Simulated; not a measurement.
# CuAs3 (built on the sites of a database entry of Sb3Au): following an unstable mode

Wanted: the energy along a soft mode of CuAs3 (built on the sites of a database entry of Sb3Au) and the structure at the end.

Program: an electronic-structure code. Level of theory: DFT PBEsol, scalar-relativistic, plane waves, PAW. Results are calculated unless marked as measured.

The structure was built from a prototype and need not be the compound's stable phase.

## (1) The starting structure

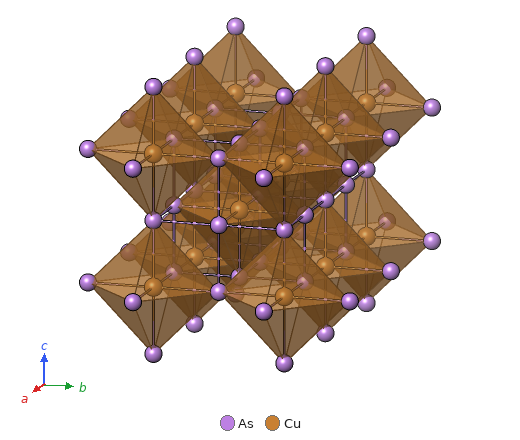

The cell as given, slightly off an axis (arsenic purple, copper orange). 2×1×1 cells are drawn. This picture shows the conventional cell, with its axes. Some periodic images of atoms are drawn too.

## (2) Phonons on a q mesh

The cell comes from relaxations at this level that are not shown. Stability and thermal properties need the whole zone. Linear response on a 2×2×2 q mesh gives force constants as far as a supercell of that size would.

Input file input.yaml:

```yaml
crystal:
  lattice:
    - [-2.5894909673, 2.5894909673, 2.5894909673]
    - [2.5894909673, -2.5894909673, 2.5894909673]
    - [2.5894909673, 2.5894909673, -2.5894909673]
  atoms:
    - { symbol: As, position: [0.0, 0.5, 0.5] }
    - { symbol: As, position: [0.5, 0.0, 0.5] }
    - { symbol: As, position: [0.5, 0.5, 0.0] }
    - { symbol: Cu, position: [0.0, 0.0, 0.0] }
kpoints:
  mp_grid: { grid: [10, 10, 10] }
hamiltonian:
  xc: pbesol
scf:
  occupations: { method: methfessel_paxton, width: 0.15 }
output:
  eigenvalues: true
phonons:
  method: dfpt
  qmesh: [2, 2, 2]
  temperatures: { t_max: 1000, t_step: 50 }
  qpath:
    path:
      - [[0.0, 0.0, 0.0], [0.5, -0.5, 0.5], [0.0, 0.0, 0.5], [0.0, 0.0, 0.0], [0.25, 0.25, 0.25], [0.5, -0.5, 0.5]]
      - [[0.25, 0.25, 0.25], [0.0, 0.0, 0.5]]
    npoints: 10
```

On the command line:

```sh
> dft run input.yaml --threads 8 --pin off --max-ram 14336MiB --backend cpu --events-out ev --progress --plain --runs-dir out
```

Numbers of over 12 decimals in the logs are rounded to 6 here.

The program printed:

```text
Engine: dft, aarch64-unknown-linux-gnu
Pseudopotentials: kind: paw
Pseudopotential: As, paw, valence charge 15, recommended cutoff 420 eV (normal), As.paw
Pseudopotential: Cu, paw, valence charge 19, recommended cutoff 420 eV (normal), Cu.paw
Functional definition: PBEsol
  exchange = pbesol_x
  correlation = pbesol_c
Crystal: 4 atoms, lattice volume = 69.455 Å³
Basis set: ecut = 420 eV, 1409 PW (Γ), exchange–correlation on 60×60×60 points (8 copies of the dense FFT grid, shifted against one another)
Bands: 39, of which v1, the nominal top of the filled ones, is band 32 counted from 1 (31 counted from 0)
Symmetry: 48 space group operations
k-points: 47 of 1000
Non-local potential: As, projectors of the file, l = 0: 2, l = 1: 2, l = 2: 3, l = 3: 1
Non-local potential: Cu, projectors of the file, l = 0: 3, l = 1: 2, l = 2: 3, l = 3: 1
PAW form: soft (Blöchl's): semilocal exchange-correlation on the pseudo side does not see the compensation charge
PAW frozen core: As, regenerated for the run's functional, and the local potential with it (the file was generated under x = pbe(κ = 0.804, μ = 0.219515), c = pbe(β = 0.066725))
PAW frozen core: Cu, regenerated for the run's functional, and the local potential with it (the file was generated under x = pbe(κ = 0.804, μ = 0.219515), c = pbe(β = 0.066725))
PAW one-centre angular grid: As, 590 points (default); XC on 64 Gauss nodes
PAW one-centre angular grid: Cu, 590 points (default); XC on 64 Gauss nodes
Initial density: superposition of atomic densities (neutral atoms: chi_scale 0, normalization atom), corrected by the library's trained network
Initial wavefunctions: pseudopotential atomic-orbital guess
Functional: x = pbesol(κ = 0.804, μ = 0.123457), c = pbesol(β = 0.046)
SCF iter   1: F=—  HF=-21027.247525 eV  |F-HF|=—  |Δ(HF+E_count)|=         —  Δρ=7.31e-3  dr2=2.07e-2  ethr=1.77e-3  ⟨swp⟩=5.4  Hψ=6293  notcnv=0  defer=11
preconditioner: auto → Kerker (q_TF=auto, 2.691 Å⁻¹)  [metal: Δε(μ)=0.011 eV  Ē_g=9.381 eV  σ=0.150 eV  W_gap=0.06  n_scr=18 (ndim 8)  ℏωp=22.7 eV  f_vac=0.000  D(μ)=2.13/eV (n_scr^D=12)]
SCF iter   2: F=—  HF=-21027.243871 eV  |F-HF|=—  |Δ(HF+E_count)|=   3.65e-3  S|Δr|=    0.00e0  Δρ=1.14e-3  dr2=7.12e-4  ethr=3.23e-5  ⟨swp⟩=2.9  Hψ=3832  notcnv=0  defer=11
SCF iter   3: F=—  HF=-21027.243823 eV  |F-HF|=—  |Δ(HF+E_count)|=   4.82e-5  S|Δr|=    0.00e0  Δρ=9.85e-4  dr2=5.27e-4  ethr=1.11e-6  ⟨swp⟩=2.0  Hψ=1969  notcnv=0  defer=11
SCF iter   4: F=—  HF=-21027.243754 eV  |F-HF|=—  |Δ(HF+E_count)|=   6.97e-5  S|Δr|=    0.00e0  Δρ=1.66e-4  dr2=1.82e-5  ethr=8.23e-7  ⟨swp⟩=2.0  Hψ=1933  notcnv=0  defer=11
SCF iter   5: F=—  HF=-21027.243749 eV  |F-HF|=—  |Δ(HF+E_count)|=   4.17e-6  S|Δr|=    0.00e0  Δρ=8.01e-5  dr2=5.27e-6  ethr=2.85e-8  ⟨swp⟩=2.0  Hψ=3078  notcnv=0  defer=11
SCF iter   6: F=—  HF=-21027.243751 eV  |F-HF|=—  |Δ(HF+E_count)|=   1.16e-6  S|Δr|=    0.00e0  Δρ=3.33e-5  dr2=8.40e-7  ethr=8.23e-9  ⟨swp⟩=2.0  Hψ=3170  notcnv=0  defer=11
SCF iter   7: F=—  HF=-21027.243751 eV  |F-HF|=—  |Δ(HF+E_count)|=   1.25e-7  S|Δr|=    0.00e0  Δρ=8.38e-6  dr2=5.82e-8  ethr=1.31e-9  ⟨swp⟩=2.0  Hψ=3235  notcnv=0  defer=11
SCF iter   8: F=—  HF=-21027.243751 eV  |F-HF|=—  |Δ(HF+E_count)|=   3.18e-9  S|Δr|=    0.00e0  Δρ=1.45e-6  dr2=1.50e-9  ethr=9.10e-11  ⟨swp⟩=2.0  Hψ=3221  notcnv=0  defer=11
SCF iter   9: F=—  HF=-21027.243751 eV  |F-HF|=—  |Δ(HF+E_count)|=  8.73e-11  S|Δr|=    0.00e0  Δρ=3.13e-7  dr2=4.12e-11  ethr=2.34e-12  ⟨swp⟩=2.0  Hψ=3078  notcnv=0  defer=11
SCF iter  10: F=-21027.243751 eV  HF=-21027.243751 eV  |F-HF|=3.64e-12  |Δ(HF+E_count)|=  7.28e-12  S|Δr|=    0.00e0  Δρ=4.34e-8  dr2=1.85e-12  ethr=1.00e-12  ⟨swp⟩=8.6  Hψ=9005  notcnv=0
SCF 1 converged in 10 iterations: F = -21027.243751 eV  dr2 = 1.85e-12
  greatest PAW one-centre occupation: 1.000 electrons in one spin orbital (limit 2), on the Cu atom at site 3 (counted from 0), in its partial waves of l = 0
Initial density: read from a saved state, or passed on in memory by an earlier SCF of this step, an earlier step, the calling program or the single point that the run made first
iter 1 solved again at ethr=2.41e-8 eV; its pass at ethr=3.10e-3 eV (dr2=1.55e-5 eV) is discarded
SCF iter   1: F=—  HF=-21027.243750 eV  |F-HF|=—  |Δ(HF+E_count)|=         —  Δρ=1.64e-7  dr2=1.35e-11  ethr=2.41e-8  ⟨swp⟩=3.2  Hψ=11373  notcnv=0
eigensolver tolerance schedule: the retry pair's looser diagonalisation over-reported the residual by 1145617.55 of it (diagonalisation noise at an unbounded share of the residual, at the tolerance the schedule requests for it); recorded, not acted on — ethr = c·dr2/N_el stays at c = 1.0e-1
preconditioner: auto → Kerker (q_TF=auto, 2.691 Å⁻¹)  [metal: Δε(μ)=0.020 eV  Ē_g=9.406 eV  σ=0.150 eV  W_gap=0.11  n_scr=18 (ndim 8)  ℏωp=22.7 eV  f_vac=0.000  D(μ)=2.07/eV (n_scr^D=12)]
SCF iter   2: F=—  HF=-21027.243751 eV  |F-HF|=—  |Δ(HF+E_count)|=   9.90e-7  S|Δr|=    0.00e0  Δρ=1.06e-7  dr2=3.25e-12  ethr=1.00e-12  ⟨swp⟩=3.3  Hψ=8520  notcnv=0
SCF iter   3: F=-21027.243751 eV  HF=-21027.243751 eV  |F-HF|=0.00e0  |Δ(HF+E_count)|=  3.64e-12  S|Δr|=    0.00e0  Δρ=4.78e-8  dr2=1.05e-12  ethr=1.00e-12  ⟨swp⟩=1.3  Hψ=3907  notcnv=0
SCF 2 converged in 3 iterations: F = -21027.243751 eV  dr2 = 1.05e-12
phonons: the bands overlap, so this run is a metal and interpolates without the dipole-dipole term. If the crystal is really an insulator or semiconductor, its LO-TO splitting is missing
NSCF: frozen V_eff on 47 k-points
NSCF: frozen V_eff on 171 k-points
DFPT response loops at q = (0, 0, 0) (fractional): preconditioner auto → Kerker (q_TF=auto, 2.691 Å⁻¹) (partly filled bands, converged f_vac=0.000); β = 1.00, the filter's whole step (`scf.mixing.beta` (0.50) is not read by the response loops under this deck's `scf.mixing.preconditioner`; to damp them name `kerker` or `kerker_dos`, under which they read `scf.mixing.beta`, and type it under 1.00, their step now; both keys bind the ground state too); Broyden in place of MSR1
NSCF: frozen V_eff on 564 k-points
DFPT response loops at q = (0, 0, -0.5) (fractional): mixed as the last ones told, above
NSCF: frozen V_eff on 342 k-points
DFPT response loops at q = (-0.5, -0.5, -0.5) (fractional): mixed as the last ones told, above
SCF converged after 10 iterations
Stability not checked: this state was not tested for a lower state beside it, because cold or Methfessel-Paxton smearing, or corrected tetrahedra, fill the levels in a way that the test cannot read (fill_not_monotonic; see scf.lower_state_search)
Free energy (F): -21027.243751 eV
Harris-Foulkes:  -21027.243751 eV  (|F-HF|=3.64e-12)
Internal energy: -21027.241561 eV  (E = F + TS)
E sigma→0 (E₀):  -21027.243203 eV
Entropy (-TS):   -0.002189 eV (-0.547 meV/atom)
Fermi energy:    12.708496 eV
--- Per-component energies (eV) ---
  E_band       = -1035.433146
  E_kinetic    = 609.952146
  E_local      = -9216.782884  (includes V_loc(G=0)·N_el)
  E_nonlocal   = -1611.282800
  E_hartree    = 4647.422225
  E_xc         = -325.810245
  E_vxc        = -354.030155  (∫ρ·V_xc dr)
  E_paw        = -7006.296927  (= ΣΔE_a)
  E_vpaw       = 241.865831  (= ΣTr[D̂ρ^β])
  E_aug_tail   = 0.000301  (compensation charges beyond the density's cutoff)
  E_ewald      = -8127.548866
  E_core_change = 3.105488  (= ΣΔE_core)
  E_smearing   = -0.002189  (= −TS)
  E_closure    = 0.000000  (closes the sum)
  Σ components = -21027.243751   (vs F -21027.243751, Δ=0.00e0)
--- Band table (eV; the first three rows and the last of 47) ---
  k-point 0: bands = [... 28 lower, 10.0798, 10.0798, 10.8332, 10.8332, 10.8332, 13.5687, 16.4719, 16.4719, ... 3 higher]
  k-point 1: bands = [... 28 lower, 9.7522, 9.8744, 10.5644, 10.7360, 11.3435, 14.1218, 16.7047, 16.7310, ... 3 higher]
  k-point 2: bands = [... 28 lower, 9.9107, 10.0508, 10.4997, 10.5723, 12.2816, 15.0927, 17.0217, 17.2408, ... 3 higher]
  k-point 46: bands = [... 28 lower, 9.9706, 9.9706, 12.7150, 12.7150, 12.7150, 15.1968, 20.1738, 20.1738, ... 3 higher]
--- Phonons (Γ-DFPT): 3 representative perturbations + reference (Σ response iterations 9) ---
  ASR residual: 1.937e-5 → 0.000e0 eV/Å²; symmetrization residual: 1.990e-5 eV/Å²
  ASR residual per site (eV/Å²): 1.94e-5 1.94e-5 1.94e-5 7.23e-6
  Γ frequencies (cm⁻¹): -51.01 -51.01 -51.01 0.00 0.00 0.00 91.53 91.53 91.53 149.85 149.85 149.85
--- Phonons (arbitrary-q DFPT): 3 irreducible q on the 2×2×2 mesh ---
  q = [0.0000, 0.0000, 0.0000] (star 1, of the zone-centre solve; hermiticity 1.07e-5, symmetrization 1.02e-11): -51.01 -51.01 -51.01 -0.00 -0.00 0.00 91.53 91.53 91.53 149.85 149.85 149.85
  q = [0.0000, 0.0000, -0.5000] (star 6, 7 solved perturbations in 1752 linear systems a pass and spin channel, the states on 282 of 1000 k-point pairs; hermiticity 3.46e-6, symmetrization 7.15e-12): -119.13 -43.96 62.42 80.31 85.42 131.35 133.26 143.36 154.83 174.91 178.08 181.99
  q = [-0.5000, -0.5000, -0.5000] (star 1, 3 solved perturbations in 375 linear systems a pass and spin channel, the states on 171 of 1000 k-point pairs; hermiticity 6.61e-6, symmetrization 9.15e-12): -23.33 -23.33 -23.33 44.08 44.08 44.08 87.07 87.07 87.07 158.98 158.98 158.98
  sum rule: each row above includes the acoustic sum rule's correction from the zone centre's row sums; it moved no ω² by more than (0.27 cm⁻¹)²
  mesh force constants: q→R imaginary residual 9.02e-18; ASR residual 1.937e-5 → 0.000e0 eV/Å²; symmetrization residual 6.217e-15 eV/Å²
  interpolated dispersion: 62 rows × 12 modes
  density of states and harmonic sums: on the 18×18×18 q-mesh, interpolated from the force constants of a 2×2×2 supercell (no non-analytic term)
  largest difference from the sums on the solved wave vectors: F 2.93e-1 eV, S 3.95e-4 and C_V 1.06e-4 eV/K
  zero-point energy: 0.076085 eV/cell   skipped modes (ω ≤ 0): 283, of them read as no rigid motion or as one in doubt: 280 (1.434e0 modes/cell left out, lowest -119.13 cm⁻¹)   left out of the sums: 1.20e-1 of the cell's modes: C_V's classical limit lies that fraction below 3 k_B per atom; for a crystal, a wire or a layer, F and S can be off by more, and a phonons.interpolated_qmesh denser along its periods is the remedy for the sampling
```

It took 1.7 min on 8 threads of Arm Neoverse V2, shared host; peak memory 2.1 GiB; 13 min of CPU time.

This step gave:

| Item | Value |
| --- | --- |
| volume per atom | 17.36 Å³ |
| gap on the k-mesh | 0 eV |
| sum-rule residual before enforcement | 1.94e-5 eV/Å² |
| lowest frequency on the path | -119.1 cm⁻¹ |
| point group | m-3m |
| highest frequency on the path or at a solved wavevector | 188.9 cm⁻¹ |
| highest optical mode at the zone centre (no LO-TO term) | 149.8 cm⁻¹ |
| lowest optical zone-centre mode | -51.01 cm⁻¹ |
| lowest mode on the q mesh (acoustic modes at Γ apart) | -119.1 cm⁻¹ |

Frequencies (cm⁻¹) solved at each irreducible wavevector; negative means imaginary. Frequencies by wavevector, by row:

```csv
q in reciprocal lattice units,star,mode 1,mode 2,mode 3,mode 4,mode 10,mode 11,mode 12
0 0 0,1,-51,-51,-51,0,149.8,149.8,149.8
0 0 -0.5,6,-119.1,-44,62.4,80.3,174.9,178.1,182
-0.5 -0.5 -0.5,1,-23.3,-23.3,-23.3,44.1,159,159,159
```

Interpolated from a 2×2×2 q mesh, rough between the solved points. Phonon branches along the path, in cm⁻¹:

```csv
point,branch 1,branch 2,branch 3,branch 4,branch 9,branch 10,branch 11,branch 12
Γ,-51,-51,-51,0,92,150,150,150
H,-23,-23,-23,44,87,159,159,159
N,-119,-44,62,80,155,175,178,182
Γ,-51,-51,-51,0,92,150,150,150
P,-12,-12,104,129,147,175,175,175
H,-23,-23,-23,44,87,159,159,159
jump to P,-12,-12,104,129,147,175,175,175
N,-119,-44,62,80,155,175,178,182
```

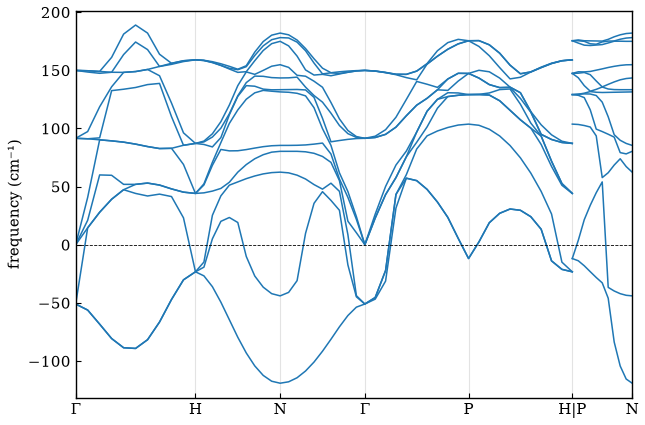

Phonon branches along the path.

Symmetry leaves 3 wavevectors to solve. The lowest mode among them, the acoustic zeros apart, lies at q = (0, 0, -0.5) and is imaginary, 119.1i cm⁻¹, so the energy falls along it.

## (3) The mode frozen in, largest atomic shift 0 Å

The mode followed lies at Γ with frequency 51.0i cm⁻¹ and is 3-fold degenerate, one of the unstable modes though not the softest. At small amplitude the distorted cell has space group no. 119 by a symmetry search on the positions. The undistorted cell that holds it gives the zero of energy on the same k mesh.

input.yaml, the sections that differ from step 2:

```yaml
output:
  forces: true
  stress: true
  eigenvalues: true
# crystal, kpoints, hamiltonian, scf: as in step 2
# phonons: removed
```

The program printed:

```text
[...]
Crystal: 4 atoms, lattice volume = 69.455 Å³
Basis set: ecut = 420 eV, 1409 PW (Γ), exchange–correlation on 60×60×60 points (8 copies of the dense FFT grid, shifted against one another)
Bands: 39, of which v1, the nominal top of the filled ones, is band 32 counted from 1 (31 counted from 0)
Symmetry: 48 space group operations
[...]
k-points: 47 of 1000
[...]
k-point 0: bands = [... 28 lower, 10.0798, 10.0798, 10.8332, 10.8332, 10.8332, 13.5688, 16.4719, 16.4719, ... 3 higher]
  k-point 1: bands = [... 28 lower, 9.7522, 9.8745, 10.5644, 10.7360, 11.3435, 14.1219, 16.7047, 16.7310, ... 3 higher]
  k-point 2: bands = [... 28 lower, 9.9107, 10.0508, 10.4998, 10.5724, 12.2816, 15.0928, 17.0218, 17.2409, ... 3 higher]
  k-point 46: bands = [... 28 lower, 9.9706, 9.9706, 12.7151, 12.7151, 12.7151, 15.1969, 20.1738, 20.1738, ... 3 higher]
[key lines of the parts left out:]
SCF converged after 7 iterations
Free energy (F): -21027.243751 eV
Fermi energy:    12.708551 eV
P = ⅓ Tr σ = 0.0046 GPa (0.046 kbar)
```

Wall time 1.1 s (8 threads); peak memory 0.49 GiB; 6.7 s of CPU time.

Numbers from this step:

| Item | Value |
| --- | --- |
| pressure | 0.004579 GPa |
| energy from the undistorted cell | 0 meV/atom |

The run ends at a pressure of 0.00 GPa.

## (4) The mode frozen in, largest atomic shift 0.04 Å

The atoms are moved along the unstable eigenvector, the largest shift by 0.04 Å, with the cell fixed.

input.yaml, the sections that differ from step 3:

```yaml
crystal:
  lattice:
    - [-2.5894909673, 2.5894909673, 2.5894909673]
    - [2.5894909673, -2.5894909673, 2.5894909673]
    - [2.5894909673, 2.5894909673, -2.5894909673]
  atoms:
    - { symbol: As, position: [0.0077235257, 0.5, 0.5077235257] }
    - { symbol: As, position: [0.5, 0.0, 0.5] }
    - { symbol: As, position: [0.4922764743, 0.5, -0.0077235257] }
    - { symbol: Cu, position: [0.0, 0.0, 0.0] }
# kpoints, hamiltonian, scf, output: as in step 3
```

The program printed:

```text
[...]
Crystal: 4 atoms, lattice volume = 69.455 Å³
Basis set: ecut = 420 eV, 1409 PW (Γ), exchange–correlation on 60×60×60 points (8 copies of the dense FFT grid, shifted against one another)
Bands: 39, of which v1, the nominal top of the filled ones, is band 32 counted from 1 (31 counted from 0)
Symmetry: 8 space group operations
[...]
k-points: 102 of 1000 (time reversal used)
[...]
k-point 0: bands = [... 28 lower, 10.0789, 10.0853, 10.8258, 10.8359, 10.8359, 13.5715, 16.4646, 16.4646, ... 3 higher]
  k-point 1: bands = [... 28 lower, 9.7560, 9.8772, 10.5672, 10.7391, 11.3415, 14.1224, 16.6544, 16.7712, ... 3 higher]
  k-point 2: bands = [... 28 lower, 9.9089, 10.0467, 10.5036, 10.5839, 12.2780, 15.0901, 17.0340, 17.2496, ... 3 higher]
  k-point 101: bands = [... 28 lower, 9.9691, 9.9696, 12.7055, 12.7224, 12.7224, 15.1974, 20.0701, 20.0701, ... 3 higher]
[key lines of the parts left out:]
SCF converged after 7 iterations
Free energy (F): -21027.244620 eV
Fermi energy:    12.703067 eV
P = ⅓ Tr σ = 0.2432 GPa (2.432 kbar)
```

It took 3.2 s on 8 threads; peak memory 0.53 GiB.

This step gave:

| Item | Value |
| --- | --- |
| pressure | 0.2432 GPa |
| energy from the undistorted cell | -0.28 meV/atom |

The energy, extrapolated to zero smearing, is -0.28 meV/atom against the undistorted cell.

The run ends at a pressure of 0.24 GPa, with forces up to 0.0063 eV/Å.

## (5) Energy along the mode, all amplitudes (two of the runs are shown above)

An imaginary frequency means negative curvature, so the energy should fall and then rise again as anharmonic terms take over.

This step gave:

```
depth at the lowest point sampled  : 0.28 meV/atom
largest atomic shift at that point : 0.04 Å
```

Energy from the parent against largest atomic shift:

```csv
largest atomic shift (Å),energy from the parent (meV/atom)
0.0000,0
0.0400,-0.28
0.0800,1.44
0.1400,22.5
```

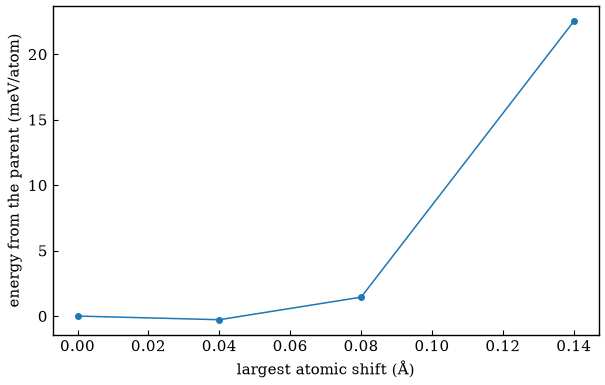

Energy from the parent against largest atomic shift.

Displacement at unit largest shift by atom:

```csv
atom,x (Å),y (Å),z (Å),size
As1,0.00,1.00,0.00,1.00
As2,0.00,0.00,0.00,0.00
As3,0.00,-1.00,0.00,1.00
Cu4,0.00,0.00,0.00,0.00
```

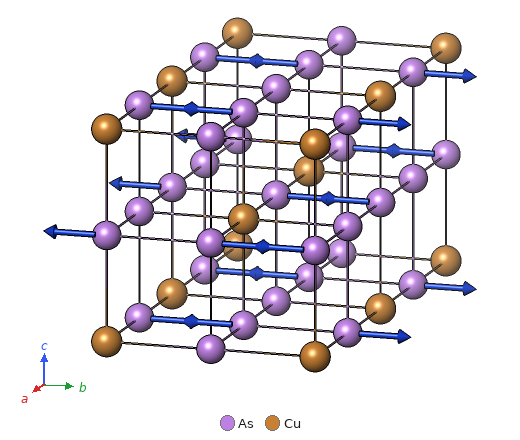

Displacement at unit largest shift as arrows, the longest 1 Å. 2×1×1 conventional cells are drawn. Some periodic images of atoms are drawn too.

The lowest of the steps tried is at 0.04 Å, 0.28 meV/atom below the parent; the bottom of the well need not coincide with a step.

(Part 1 of 2 ends here.)

[Logs are printed without paths, hosts, clocks, repeated set-up lines and the standing remarks that a program may print on its own settings, such as how far it seeks lower states.]

[Hosts, paths, dates, database ids (printed as entryN), source tags and the programs' standing remarks are cut or masked in the printed files.]
